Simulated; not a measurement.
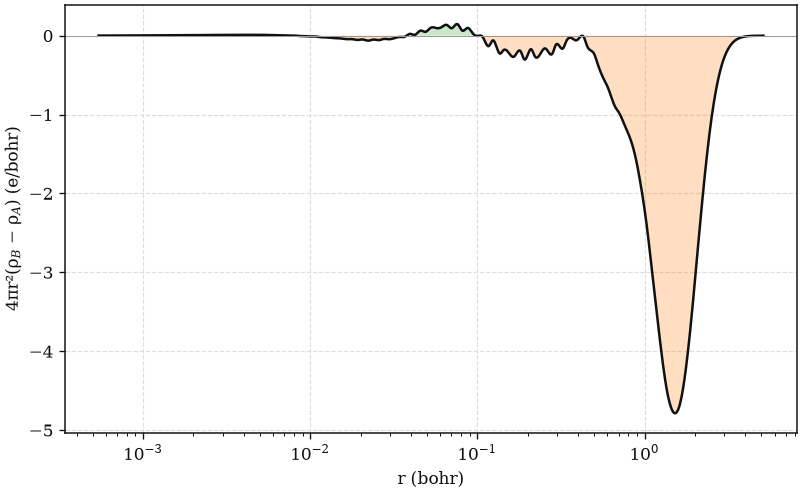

Two charge states of neptunium were computed: Np¹¹⁺ in [Xe] 4f14 5d10 6s2 6p2; Np⁵⁺ in [Rn] 5f2. Theory: scalar-relativistic Kohn-Sham, PBEsol, spin-unpolarised, spherical densities, finite nucleus (computed with the in-house radial solver).

The plot shows the radial density of run B less that of run A; on the logarithmic r axis, areas aren't charges.

> Assign A and B and describe the change of the density.

A is Np⁵⁺ in [Rn] 5f2; B is Np¹¹⁺ in [Xe] 4f14 5d10 6s2 6p2. B holds hardly more charge than A anywhere and 6.0 electrons fewer where it is negative (most at r = 1.5 bohr), a net change of −6. The energy of B less that of A is 677.3 eV.

Two timed runs behind this took 0.24 s of wall time each, on one thread (processor not recorded).
